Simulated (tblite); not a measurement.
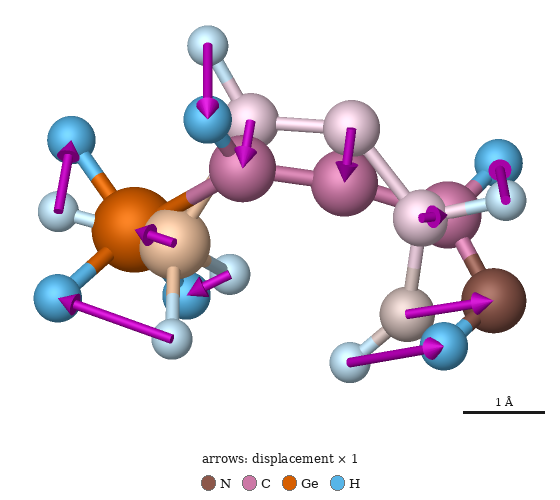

This is a relaxation of C3H6GeN (multiplicity 2). The starting structure is drawn faded, the final one solid; purple arrows show the displacements, at their true length. The two geometries are superimposed by the best rigid fit.

The picture is a ball-and-stick view, seen at a tilt.

Theory: tblite 0.8.0, GFN2-xTB geometry optimisation, gas phase. 

> Describe the change and its energy.

An H atom moves most after the best rigid fit: 1.88 Å. Largest moves by element: H 1.88 Å, N 1.22 Å, C 0.70 Å, Ge 0.63 Å. Some distances before and after: Ge–H 1.579 → 1.492 Å, C–Ge 1.893 → 1.975 Å, C–C 1.415 → 1.364 Å, Ge–H 1.549 → 1.498 Å. Among the angles between lasting bonds that change: C–C–C 129.2° → 170.1°, C–N–H 140.4° → 113.3°, N–C–C 132.9° → 126.6°. Among other motions, groups turn about C–Ge by about 60°. Over 120 geometry steps the energy falls by 26.2 kcal/mol. Cost: 0.55 s on 1 thread of Arm Neoverse V1 (shared host).
